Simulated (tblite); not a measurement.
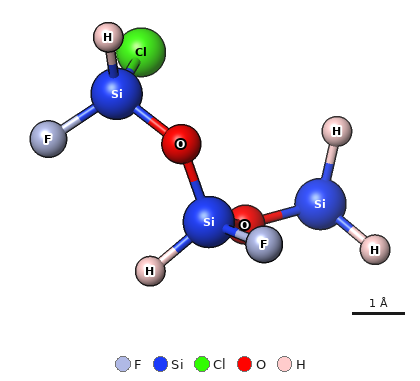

Fig. 1: The starting structure (ball-and-stick view, seen at a tilt). Bond lengths as drawn: Cl–Si 2.04 Å, F–Si 1.59 Å, H–Si 1.48 Å and O–Si 1.64 to 1.66 Å.

**Si3H5ClO2F2: geometry relaxation**

System: Si3H5ClO2F2.
Method: GFN2-xTB geometry optimisation, gas phase (tblite 0.8.0).

## Input
```
{"job": {"xc": "GFN2-xTB", "basis": "xTB", "kind": "relax"}, "charge": 0, "multiplicity": 1}
F     -3.081600    -0.308100    -1.440200
Si    -2.539100     0.290600    -0.070900
Cl    -1.908400     2.212000    -0.325500
O     -1.224800    -0.573100     0.405700
Si     0.087300    -1.265600    -0.290600
F      0.738000    -2.288700     0.741200
O      1.214000    -0.128000    -0.698400
Si     2.396400     0.755400     0.056900
H     -3.586500     0.262400     0.978800
H     -0.325400    -2.013300    -1.502400
H      1.809100     1.468900     1.211200
H      2.942800     1.731800    -0.904700
H      3.473900    -0.143900     0.519300
```

The first line tells a small driver script what to run in tblite; the rest is the geometry in Å.

Machine: 1 CPU thread, shared host.

Command:
```bash
OMP_NUM_THREADS=1 python <driver script> task.json out
```

## Output
```
step      E/eV     max force
  0    -824.08480    1.607
  1    -824.18144    0.649
  2    -824.24304    0.625
  3    -824.27110    0.456
  4    -824.29289    0.382
  5    -824.30458    0.301
  6    -824.32601    0.450
  7    -824.34605    0.408
  8    -824.35651    0.231
  9    -824.36202    0.184
 10    -824.36776    0.248
 11    -824.37425    0.334
 12    -824.38100    0.280
 13    -824.38531    0.136
 14    -824.38744    0.108
 15    -824.38872    0.106
 16    -824.38972    0.076
 17    -824.39077    0.102
 18    -824.39236    0.129
 19    -824.39479    0.199
 20    -824.39770    0.206
 21    -824.40021    0.148
 22    -824.40199    0.110
 23    -824.40362    0.119
 24    -824.40656    0.201
 25    -824.41141    0.241
 26    -824.41566    0.143
 27    -824.41729    0.089
 28    -824.41856    0.082
 29    -824.42014    0.135
 30    -824.42189    0.160
 31    -824.42326    0.121
 32    -824.42408    0.071
 33    -824.42466    0.050
 34    -824.42521    0.070
 35    -824.42584    0.067
 36    -824.42637    0.057
 37    -824.42677    0.041
 38    -824.42701    0.039
 39    -824.42701    0.039
 40    -824.42708    0.036
 41    -824.42733    0.034
 42    -824.42741    0.035
 43    -824.42756    0.030
 44    -824.42766    0.028
 45    -824.42777    0.032
 46    -824.42785    0.027
 47    -824.42791    0.025
 48    -824.42799    0.029
 49    -824.42812    0.048
 50    -824.42831    0.057
 51    -824.42850    0.041
 52    -824.42864    0.027
 53    -824.42874    0.031
 54    -824.42887    0.043
 55    -824.42910    0.057
 56    -824.42948    0.064
 57    -824.43000    0.072
 58    -824.43056    0.062
 59    -824.43105    0.060
 60    -824.43146    0.061
 61    -824.43193    0.059
 62    -824.43254    0.073
 63    -824.43326    0.076
 64    -824.43394    0.083
 65    -824.43445    0.065
 66    -824.43476    0.040
 67    -824.43501    0.050
 68    -824.43534    0.050
 69    -824.43583    0.068
 70    -824.43640    0.064
 71    -824.43680    0.043
 72    -824.43693    0.031
 73    -824.43705    0.027
 74    -824.43710    0.025
 75    -824.43724    0.023
 76    -824.43738    0.041
 77    -824.43759    0.049
 78    -824.43774    0.034
 79    -824.43784    0.022
 80    -824.43792    0.023
 81    -824.43802    0.040
 82    -824.43823    0.066
 83    -824.43860    0.088
 84    -824.43908    0.081
 85    -824.43947    0.040
 86    -824.43968    0.029
 87    -824.43982    0.032
 88    -824.44008    0.057
 89    -824.44055    0.071
 90    -824.44108    0.059
 91    -824.44134    0.028
 92    -824.44142    0.017
 93    -824.44146    0.017
 94    -824.44151    0.019
 95    -824.44158    0.026
 96    -824.44166    0.014
 97    -824.44171    0.014
 98    -824.44174    0.014
 99    -824.44176    0.012
100    -824.44179    0.014
101    -824.44184    0.015
102    -824.44190    0.013
103    -824.44194    0.017
104    -824.44197    0.019
105    -824.44201    0.022
106    -824.44211    0.026
107    -824.44230    0.038
108    -824.44262    0.044
109    -824.44301    0.037
110    -824.44341    0.037
111    -824.44372    0.033
112    -824.44398    0.050
113    -824.44342    0.081
114    -824.44427    0.047
115    -824.44443    0.042
116    -824.44449    0.050
117    -824.44489    0.024
118    -824.44498    0.016
119    -824.44507    0.026
120    -824.44512    0.019
121    -824.44518    0.022
122    -824.44525    0.020
123    -824.44531    0.013
124    -824.44537    0.014
125    -824.44540    0.014
126    -824.44542    0.013
127    -824.44545    0.011
128    -824.44548    0.012
129    -824.44553    0.015
130    -824.44558    0.019
131    -824.44564    0.020
132    -824.44569    0.018
133    -824.44573    0.017
134    -824.44578    0.017
135    -824.44585    0.022
136    -824.44598    0.027
137    -824.44617    0.030
138    -824.44641    0.029
139    -824.44665    0.027
140    -824.44674    0.045
141    -824.44681    0.036
142    -824.44695    0.030
143    -824.44710    0.030
144    -824.44768    0.055
145    -824.44808    0.074
146    -824.44848    0.073
147    -824.44878    0.039
148    -824.44923    0.048
149    -824.44955    0.049
150    -824.44996    0.052
151    -824.45039    0.055
152    -824.45064    0.032
153    -824.45076    0.025
154    -824.45082    0.021
155    -824.45087    0.016
156    -824.45091    0.017
157    -824.45097    0.020
158    -824.45103    0.020
159    -824.45108    0.016
160    -824.45111    0.016
161    -824.45112    0.012
162    -824.45114    0.009
163    -824.45115    0.008
164    -824.45116    0.008
165    -824.45117    0.006
166    -824.45117    0.004
167    -824.45117    0.005
168    -824.45117    0.005
169    -824.45118    0.004
170    -824.45118    0.006
171    -824.45119    0.009
172    -824.45120    0.012
173    -824.45121    0.010
174    -824.45121    0.006
175    -824.45122    0.006
176    -824.45123    0.009
177    -824.45124    0.015
178    -824.45127    0.018
179    -824.45130    0.018
180    -824.45133    0.016
181    -824.45136    0.016
182    -824.45139    0.017
183    -824.45144    0.018
184    -824.45149    0.012
185    -824.45153    0.013
186    -824.45156    0.015
187    -824.45157    0.014
188    -824.45158    0.009
189    -824.45159    0.005
190    -824.45159    0.003
```

## Trajectory as extended XYZ (Å, eV, eV/Å), 12 frames, from step=0 to step=190
```
13
Properties=species:S:1:pos:R:3:forces:R:3 step=0 energy=-824.08480
F    -3.0816   -0.3081   -1.4402   -0.0520  -0.0910  -0.1300
Si   -2.5391    0.2906   -0.0709    0.7550   0.8060   1.1680
Cl   -1.9084    2.2120   -0.3255   -0.3040  -0.8100  -0.0380
O    -1.2248   -0.5731    0.4057   -0.3860   0.0650  -0.5300
Si    0.0873   -1.2656   -0.2906    0.3050   0.7580  -1.1940
F     0.7380   -2.2887    0.7412   -0.1730   0.1320   0.1710
O     1.2140   -0.1280   -0.6984   -0.5730  -0.7250   0.7440
Si    2.3964    0.7554    0.0569    0.0470   0.1060   0.1460
H    -3.5865    0.2624    0.9788    0.6190  -0.2550  -0.5970
H    -0.3254   -2.0133   -1.5024    0.3340   0.4510   0.6410
H     1.8091    1.4689    1.2112    0.0360  -0.1710  -0.2250
H     2.9428    1.7318   -0.9047   -0.3160  -0.3190  -0.0240
H     3.4739   -0.1439    0.5193   -0.2910   0.0530  -0.1320
13
Properties=species:S:1:pos:R:3:forces:R:3 step=17 energy=-824.39077
F    -3.0858   -0.2220   -1.4095   -0.0230   0.0360   0.0360
Si   -2.4767    0.3483   -0.0366   -0.0060   0.0240  -0.0020
Cl   -1.9134    2.2139   -0.3818   -0.0370  -0.0470   0.0300
O    -1.2212   -0.5850    0.3224   -0.0410  -0.0280  -0.0570
Si    0.0978   -1.2542   -0.3311   -0.0310  -0.0280   0.0090
F     0.5839   -2.2400    0.8267   -0.0200  -0.0390   0.0000
O     1.2126   -0.1439   -0.5904    0.0110  -0.0250   0.0070
Si    2.3853    0.7634    0.0980    0.0240   0.0150  -0.0070
H    -3.4386    0.1122    1.0101    0.0220   0.0380  -0.0260
H    -0.1709   -1.9379   -1.5637    0.0170  -0.0440  -0.0070
H     1.8193    1.4878    1.2297   -0.0180   0.0540   0.0510
H     2.7749    1.6220   -1.0089    0.0240   0.0690  -0.0710
H     3.4284   -0.1642    0.5155    0.0780  -0.0250   0.0360
13
Properties=species:S:1:pos:R:3:forces:R:3 step=34 energy=-824.42521
F    -3.3136   -0.0557   -1.3844   -0.0110   0.0100  -0.0040
Si   -2.5136    0.3660   -0.0596    0.0160   0.0130   0.0260
Cl   -1.9174    2.2404   -0.3024    0.0240  -0.0660   0.0020
O    -1.2913   -0.6638    0.0509    0.0000   0.0190  -0.0260
Si    0.1167   -1.3451   -0.3504    0.0110  -0.0060  -0.0010
F     0.3891   -2.3571    0.8549   -0.0160  -0.0080   0.0170
O     1.2787   -0.2549   -0.3729   -0.0090   0.0080  -0.0030
Si    2.4226    0.8023    0.1166    0.0290   0.0280  -0.0120
H    -3.3648    0.1252    1.0779    0.0030  -0.0070  -0.0160
H     0.0529   -2.0470   -1.6043   -0.0120   0.0360   0.0250
H     1.8821    1.6151    1.2073   -0.0020  -0.0470  -0.0290
H     2.6902    1.5864   -1.0874   -0.0070  -0.0080   0.0140
H     3.5642   -0.0114    0.5341   -0.0270   0.0270   0.0060
13
Properties=species:S:1:pos:R:3:forces:R:3 step=51 energy=-824.42850
F    -3.3770    0.0023   -1.3658    0.0070   0.0120  -0.0110
Si   -2.5110    0.3644   -0.0656    0.0110   0.0160   0.0210
Cl   -1.8485    2.2186   -0.2755    0.0020  -0.0070  -0.0050
O    -1.3068   -0.6888   -0.0418   -0.0080   0.0050  -0.0120
Si    0.1243   -1.3650   -0.3505   -0.0130  -0.0380  -0.0090
F     0.3170   -2.3707    0.8757    0.0210  -0.0070  -0.0070
O     1.2934   -0.2846   -0.3094   -0.0210  -0.0140  -0.0210
Si    2.4197    0.8163    0.1150    0.0100   0.0260  -0.0100
H    -3.3317    0.1098    1.0901   -0.0060   0.0050   0.0070
H     0.1051   -2.0590   -1.6100    0.0140   0.0080   0.0250
H     1.8683    1.6343    1.1913   -0.0150   0.0060   0.0150
H     2.6566    1.5770   -1.1093   -0.0140  -0.0020  -0.0060
H     3.5863    0.0459    0.5359    0.0120  -0.0090   0.0130
13
Properties=species:S:1:pos:R:3:forces:R:3 step=69 energy=-824.43583
F    -3.3083    0.1484   -1.3631   -0.0020  -0.0170  -0.0540
Si   -2.4176    0.3768   -0.0513    0.0070   0.0130   0.0290
Cl   -1.5639    2.1536   -0.2133    0.0080   0.0470  -0.0010
O    -1.3321   -0.8016   -0.0452    0.0180  -0.0020  -0.0120
Si    0.1240   -1.4252   -0.3603    0.0100  -0.0590  -0.0330
F     0.4063   -2.3691    0.8972   -0.0190  -0.0030   0.0050
O     1.2460   -0.2951   -0.4083   -0.0100  -0.0200  -0.0100
Si    2.3022    0.8422    0.0991    0.0250   0.0490  -0.0100
H    -3.2767    0.1801    1.0860   -0.0030  -0.0110   0.0430
H     0.1083   -2.1685   -1.5909   -0.0040   0.0130   0.0220
H     1.6703    1.6090    1.1702   -0.0060   0.0110  -0.0030
H     2.5540    1.6303   -1.1060   -0.0190  -0.0170   0.0270
H     3.4832    0.1195    0.5663   -0.0050  -0.0050  -0.0030
13
Properties=species:S:1:pos:R:3:forces:R:3 step=86 energy=-824.43968
F    -3.2614    0.2062   -1.3678    0.0130  -0.0160   0.0090
Si   -2.3739    0.3988   -0.0462    0.0080   0.0120   0.0120
Cl   -1.5171    2.1793   -0.1753    0.0040   0.0060   0.0020
O    -1.3002   -0.7897   -0.0636   -0.0090   0.0020  -0.0230
Si    0.1360   -1.4646   -0.3636   -0.0030  -0.0030  -0.0160
F     0.3709   -2.4049    0.9065    0.0110   0.0190  -0.0020
O     1.2858   -0.3627   -0.4262    0.0020  -0.0050   0.0280
Si    2.2571    0.8473    0.0895   -0.0010   0.0090   0.0050
H    -3.2207    0.1838    1.0987   -0.0140   0.0020   0.0000
H     0.1127   -2.2209   -1.5838   -0.0120  -0.0070  -0.0110
H     1.5747    1.5997    1.1400   -0.0100  -0.0130   0.0120
H     2.4737    1.6515   -1.1101    0.0030  -0.0270  -0.0060
H     3.4581    0.1767    0.5823    0.0080   0.0220  -0.0100
13
Properties=species:S:1:pos:R:3:forces:R:3 step=103 energy=-824.44194
F    -3.2426    0.2374   -1.3646   -0.0020   0.0040   0.0060
Si   -2.3511    0.4153   -0.0437    0.0020  -0.0030   0.0010
Cl   -1.4974    2.1998   -0.1448    0.0070  -0.0030  -0.0050
O    -1.2808   -0.7743   -0.0980    0.0110   0.0090  -0.0030
Si    0.1432   -1.4857   -0.3683    0.0010  -0.0080   0.0000
F     0.3374   -2.4247    0.9094   -0.0040  -0.0070   0.0030
O     1.3331   -0.4258   -0.3977   -0.0120   0.0050   0.0110
Si    2.2363    0.8479    0.0879   -0.0040   0.0040   0.0020
H    -3.1953    0.1879    1.1012   -0.0070  -0.0020  -0.0040
H     0.1096   -2.2418   -1.5886    0.0050  -0.0010  -0.0040
H     1.5156    1.5742    1.1309    0.0000   0.0060   0.0000
H     2.4121    1.6321   -1.1312   -0.0030   0.0020   0.0000
H     3.4755    0.2582    0.5878    0.0060  -0.0050  -0.0080
13
Properties=species:S:1:pos:R:3:forces:R:3 step=120 energy=-824.44512
F    -3.2403    0.3196   -1.3644   -0.0050  -0.0040  -0.0080
Si   -2.3153    0.4252   -0.0597   -0.0080   0.0020  -0.0030
Cl   -1.4102    2.1870   -0.1281    0.0010   0.0010   0.0050
O    -1.2790   -0.7868   -0.1943    0.0040   0.0030  -0.0030
Si    0.1490   -1.5253   -0.3430   -0.0010  -0.0010   0.0070
F     0.1883   -2.5462    0.8841    0.0090   0.0140   0.0030
O     1.3572   -0.5038   -0.1545   -0.0080  -0.0110   0.0070
Si    2.2060    0.8705    0.0964   -0.0030  -0.0170  -0.0070
H    -3.1494    0.1865    1.0906    0.0040   0.0070   0.0040
H     0.2106   -2.2152   -1.6016    0.0110   0.0010  -0.0050
H     1.5531    1.6314    1.1589   -0.0010  -0.0070  -0.0020
H     2.1973    1.5728   -1.1851   -0.0010   0.0110   0.0110
H     3.5285    0.3848    0.4810   -0.0010   0.0010  -0.0090
13
Properties=species:S:1:pos:R:3:forces:R:3 step=138 energy=-824.44641
F    -3.2370    0.3430   -1.3687   -0.0040   0.0060   0.0080
Si   -2.2955    0.4357   -0.0746   -0.0030  -0.0130  -0.0160
Cl   -1.3901    2.1986   -0.1295    0.0020  -0.0080   0.0000
O    -1.2624   -0.7740   -0.2531    0.0000   0.0050  -0.0080
Si    0.1574   -1.5384   -0.3325   -0.0160  -0.0050  -0.0050
F     0.1274   -2.5492    0.9029    0.0100  -0.0030  -0.0040
O     1.3752   -0.5409   -0.0876   -0.0070  -0.0020   0.0080
Si    2.1824    0.8668    0.1023    0.0170   0.0110  -0.0130
H    -3.1145    0.1912    1.0861    0.0090   0.0010  -0.0080
H     0.2717   -2.2260   -1.5896   -0.0180  -0.0040   0.0220
H     1.5651    1.6018    1.2043    0.0120  -0.0120  -0.0100
H     2.0748    1.5729   -1.1735   -0.0040   0.0120   0.0220
H     3.5413    0.4191    0.3937    0.0020   0.0100   0.0050
13
Properties=species:S:1:pos:R:3:forces:R:3 step=155 energy=-824.45087
F    -3.2701    0.3693   -1.3808    0.0010   0.0000  -0.0030
Si   -2.2733    0.4392   -0.1285   -0.0100  -0.0040   0.0040
Cl   -1.3537    2.1936   -0.1904    0.0040   0.0100   0.0030
O    -1.2546   -0.7705   -0.3792   -0.0030  -0.0020  -0.0070
Si    0.1584   -1.5487   -0.3220   -0.0030   0.0020   0.0060
F     0.0849   -2.4339    1.0060   -0.0070  -0.0100   0.0020
O     1.3822   -0.5452   -0.1395   -0.0080   0.0030  -0.0100
Si    2.1679    0.8651    0.1216   -0.0010   0.0060  -0.0050
H    -3.0480    0.1888    1.0603   -0.0040   0.0020   0.0070
H     0.2838   -2.3541   -1.5039    0.0150  -0.0050   0.0020
H     1.6624    1.4450    1.3643    0.0050  -0.0080  -0.0070
H     1.8948    1.7162   -1.0347    0.0090  -0.0050   0.0070
H     3.5608    0.4357    0.2071    0.0020   0.0100   0.0010
13
Properties=species:S:1:pos:R:3:forces:R:3 step=172 energy=-824.45120
F    -3.2761    0.3675   -1.3815   -0.0020   0.0020   0.0020
Si   -2.2777    0.4363   -0.1304   -0.0020   0.0010   0.0010
Cl   -1.3562    2.1907   -0.1920   -0.0020  -0.0040   0.0020
O    -1.2614   -0.7747   -0.3875    0.0010   0.0040  -0.0040
Si    0.1551   -1.5465   -0.3223   -0.0010  -0.0030   0.0010
F     0.0814   -2.4177    1.0153    0.0020   0.0000   0.0030
O     1.3754   -0.5355   -0.1592   -0.0010   0.0000  -0.0010
Si    2.1724    0.8649    0.1206   -0.0060   0.0100   0.0020
H    -3.0502    0.1892    1.0612    0.0040  -0.0010  -0.0050
H     0.2908   -2.3677   -1.4923    0.0010   0.0010   0.0010
H     1.6730    1.4273    1.3736    0.0040  -0.0020  -0.0060
H     1.9044    1.7340   -1.0228    0.0010  -0.0040   0.0020
H     3.5648    0.4325    0.1975    0.0020  -0.0030   0.0020
13
Properties=species:S:1:pos:R:3:forces:R:3 step=190 energy=-824.45159
F    -3.2930    0.3974   -1.3705    0.0030   0.0000   0.0000
Si   -2.2759    0.4294   -0.1335    0.0000   0.0000   0.0000
Cl   -1.3665    2.1910   -0.1417   -0.0020  -0.0010   0.0010
O    -1.2517   -0.7595   -0.4585   -0.0010   0.0010   0.0000
Si    0.1545   -1.5420   -0.3252   -0.0020   0.0000   0.0000
F     0.0381   -2.3737    1.0349    0.0000  -0.0020   0.0010
O     1.3795   -0.5381   -0.1547   -0.0010   0.0020  -0.0010
Si    2.1761    0.8649    0.1150    0.0000   0.0030   0.0010
H    -3.0311    0.1345    1.0584    0.0020   0.0010  -0.0010
H     0.3108   -2.3951   -1.4690    0.0000   0.0000   0.0000
H     1.6732    1.4384    1.3611    0.0000   0.0000  -0.0030
H     1.9142    1.7230   -1.0379   -0.0010  -0.0010   0.0020
H     3.5674    0.4303    0.2018    0.0020  -0.0010   0.0000
```

## Summary

```csv
quantity,value
outcome,converged
total energy,−824.4516 eV
wall time,1.7 s
peak memory,0.21 GiB
```

Hardware: one thread of Arm Neoverse V1. The machine was shared with other jobs.
